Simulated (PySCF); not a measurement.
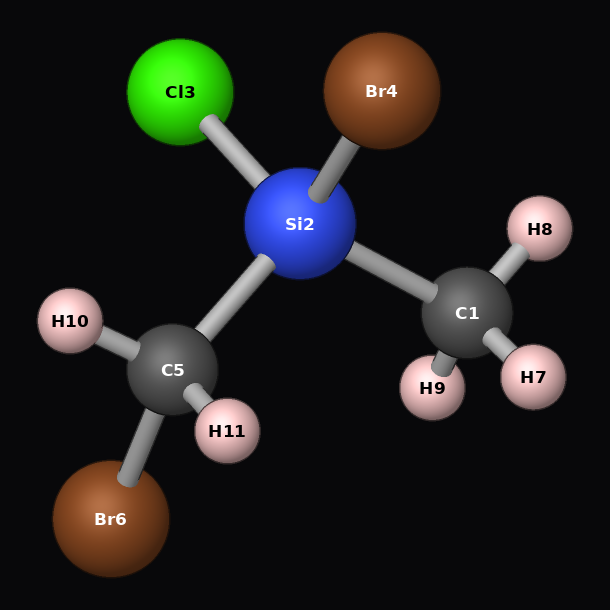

The questions are on isotropic NMR shieldings of the H atoms. The computed structure is the end point of a GFN2-xTB optimisation. No frequency run is at hand to confirm it as a minimum. Method: GIAO PBE0/pcSseg-1 NMR shielding, non-relativistic, gas phase (PySCF 2.14.0).

List the isotropic NMR shieldings of the H atoms.

| atom | σ (ppm) |
| --- | --- |
| H7 | 31.14 |
| H8 | 30.85 |
| H9 | 30.41 |
| H10 | 28.65 |
| H11 | 28.81 |

The geometry is semi-empirical. Around Br, Si such bond lengths and angles can be off by a tenth of an ångström or more and by several degrees, and values that hang on the shape move with them.

Timing: the PBE0/pcSseg-1 NMR shielding run behind this (11 atoms in its input) took 73 s (wall time) on one thread of Arm Neoverse N1, with a peak memory of 0.8 GiB. The host was shared with other jobs, which can slow a run.
